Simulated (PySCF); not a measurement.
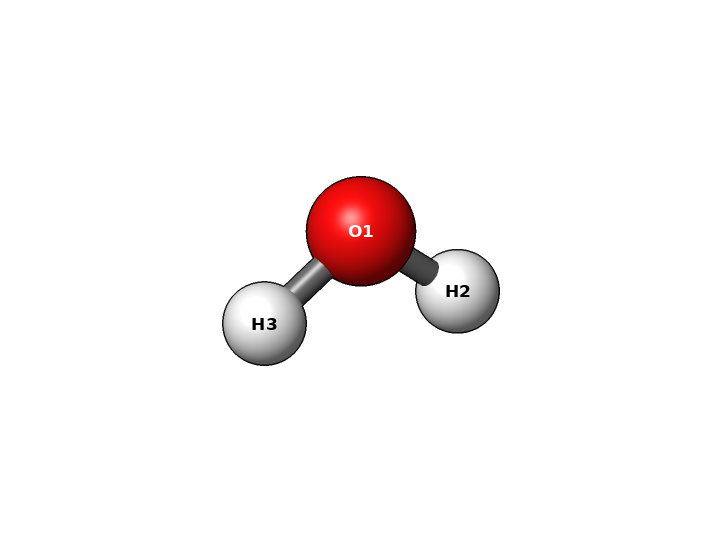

Computed geometry: GFN2-xTB optimisation. No frequency run is at hand to confirm it as a minimum. Level of theory: B3LYP/pcJ-1 indirect spin-spin coupling, non-relativistic, gas phase (PySCF 2.14.0). Isotopes: 1H, 17O.

Give the spin–spin coupling constants of these pairs, with the number of bonds between them: O1/H3, O1/H2, H2/H3.

```tsv
pair	bonds apart	J (Hz)
O1, H3	1	−73.6
O1, H2	1	−73.6
H2, H3	2	−5.2
```

The B3LYP/pcJ-1 indirect spin-spin coupling run behind this (3 atoms in its input) took 0.5 s on one thread (processor not recorded).
